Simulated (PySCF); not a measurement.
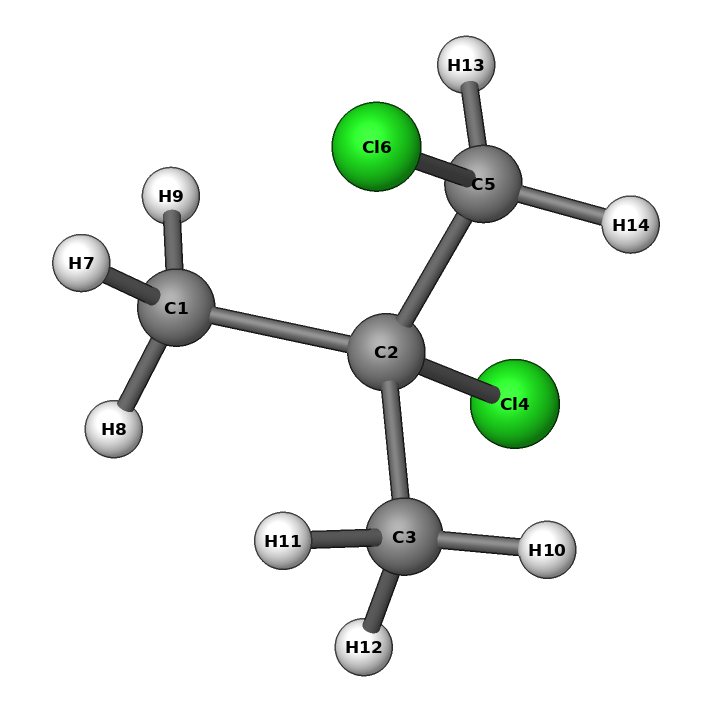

The questions are on isotropic NMR shieldings of the Cl atoms. Geometry: a distorted geometry made from a computed GFN2-xTB structure, not a minimum. Method: GIAO PBE0/pcSseg-1 NMR shielding, non-relativistic, gas phase (PySCF 2.14.0).

List the isotropic NMR shieldings of the Cl atoms.

```tsv
atom	σ (ppm)
Cl4	648.5
Cl6	808.0
```

Timing: the PBE0/pcSseg-1 NMR shielding run behind this (14 atoms in its input) took 10 s of wall time on one thread (processor not recorded).
